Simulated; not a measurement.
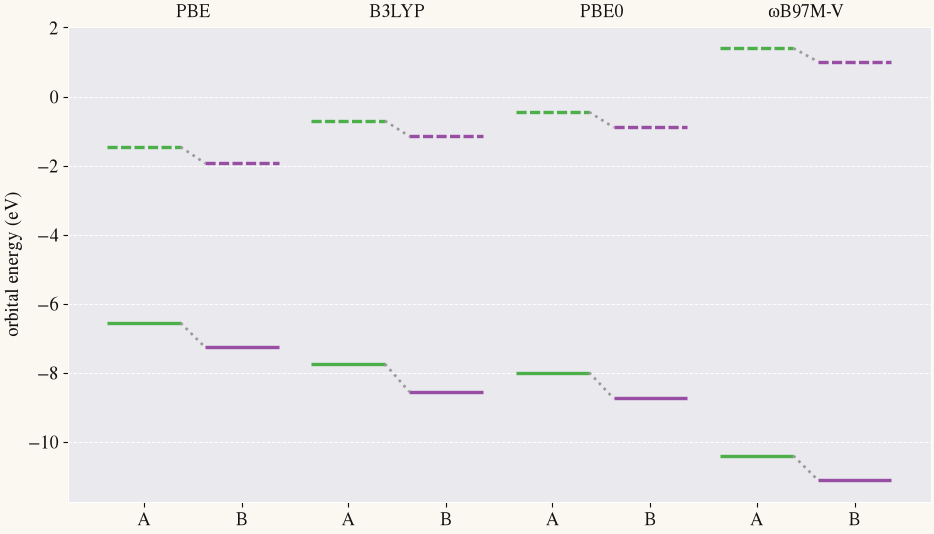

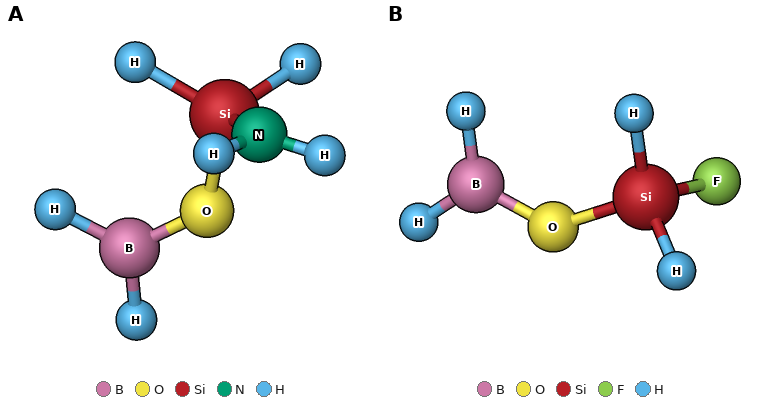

One change: A, BSiNH₆O (SMILES BO[SiH2]N), becomes B, BSiH₄OF (SMILES BO[SiH2]F). NH₂ on Si is replaced by F. HOMO (solid) and LUMO (dashed) computed in def2-TZVPP at PBE0-D4/def2-TZVP geometries, both minima by their frequencies, gas phase. Empty levels above zero depend strongly on the basis.

> What does the change do to HOMO and LUMO?

PBE: the HOMO falls by 0.71 eV, the LUMO falls by 0.47 eV, and the separation goes from 5.10 to 5.33 eV. B3LYP: the HOMO falls by 0.81 eV, the LUMO falls by 0.45 eV, and the separation goes from 7.04 to 7.41 eV. PBE0: the HOMO falls by 0.75 eV, the LUMO falls by 0.45 eV, and the separation goes from 7.55 to 7.85 eV. ωB97M-V: the HOMO falls by 0.70 eV, the LUMO falls by 0.39 eV, and the separation goes from 11.81 to 12.13 eV.

> Do the functionals agree on the effect?

They agree on the direction for both levels; the HOMO shift lies between −0.81 and −0.70 eV and the LUMO shift between −0.47 and −0.39 eV, while the separations themselves differ by up to 6.8 eV between functionals.

Note: one conformer of each flexible molecule.
